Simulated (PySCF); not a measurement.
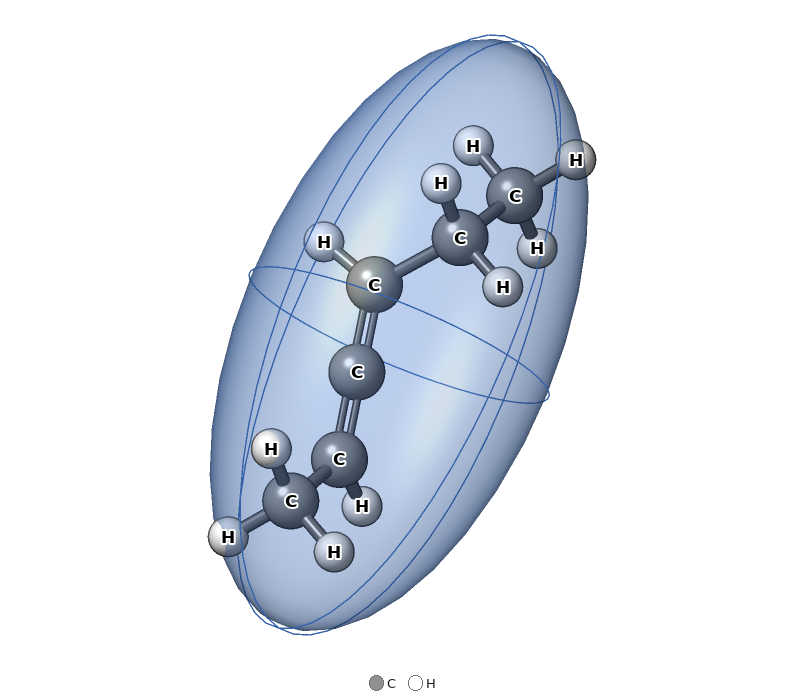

The ellipsoid shows the static dipole polarisability: its half-axes are proportional to the principal values. The geometry was computed by an optimisation with PBE0-D3(BJ)/def2-SVP. No frequency run is at hand to confirm it as a minimum. Computed with PBE0/6-31+G* (PySCF 2.14.0).

Give the principal values, the mean and the anisotropy.

Principal values 56.8, 57.9, 114.3 bohr³; mean 76.3 bohr³ (11.31 Å³); anisotropy 57.0 bohr³, so the longest axis is 2.01 times the shortest.

The TDDFT PBE0/6-31+G* run behind this (16 atoms in its input) took 13 s on one thread (processor not recorded).
